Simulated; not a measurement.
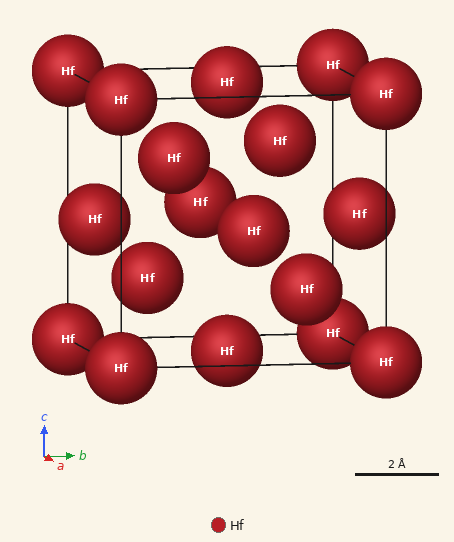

Fig. 1: The structure as given in the input (spheres-only view of the cell 4 times as large as that of the calculation, set on its symmetry axes, seen slightly off an axis). An atom can appear more than once, as a periodic image.

## Run report: Hf, single-point calculation

- system: Hf (2 atoms in the cell)
- method: DFT, PBE, all-electron LAPW, scalar-relativistic

It belongs to a series of runs on one base structure; here: all sphere radii typed as 1.561 A.

## The input
```yaml
crystal:
  lattice:
    - [0.0, 3.270423696, 3.270423696]
    - [3.270423696, 0.0, 3.270423696]
    - [3.270423696, 3.270423696, 0.0]
  atoms:
    - { symbol: Hf, position: [0.0, 0.0, 0.0] }
    - { symbol: Hf, position: [0.25, 0.25, 0.25] }
kpoints:
  mp_grid: { grid: [10, 10, 10] }
scf:
  occupations: { method: fermi_dirac, width: 0.03 }
hamiltonian:
  xc: pbe
  pseudopotentials:
    kind: all_electron
    lapw: { basis_error: 0.0005, muffin_tin_radii: { Hf: 1.561 } }
output:
  forces: true
  stress: true
  eigenvalues: true
```

Hardware: 1 thread of Arm Neoverse V2, 24 GiB of memory available, shared host.

Launched with:
```bash
dft run input.yaml --threads 1 --pin off --max-ram 2048MiB --backend cpu --events-out ev --progress --plain --runs-dir out
```

## The program's output
```
Error: `kind: all_electron` solves this crystal on LAPW (the input types lapw, or this build lists no dataset of some species for it), and no LAPW basis is found for it: the given muffin-tin radii of Hf and Hf, or the smallest supported ones, add up to 3.122 Å, and 2.832 Å are free between these atoms; give smaller radii, or leave one out; where each species has a listed dataset, leave lapw and dirac_shells out and run without spin–orbit coupling, or set another kind (and leave the keys of all_electron out)
```

## What the run reported

```json
{"quantity": "outcome", "value": "refused by the program"}
{"quantity": "space group (tolerance 0.01 Å)", "value": "Fd-3m (227)"}
```

## What went wrong

The program refused the input: “`kind: all_electron` solves this crystal on LAPW (the input types lapw, or this build lists no dataset of some species for it), and no LAPW basis is found for it: the given muffin-tin radii of Hf and Hf, or the smallest supported ones, add up to 3.122 Å, and 2.832 Å are free between these atoms; give smaller radii, or leave one out …”

The run behind this (2 atoms in its input) lasted 0.06 s of wall time on one thread of Arm Neoverse V2. The machine was shared, and the program was a development build.
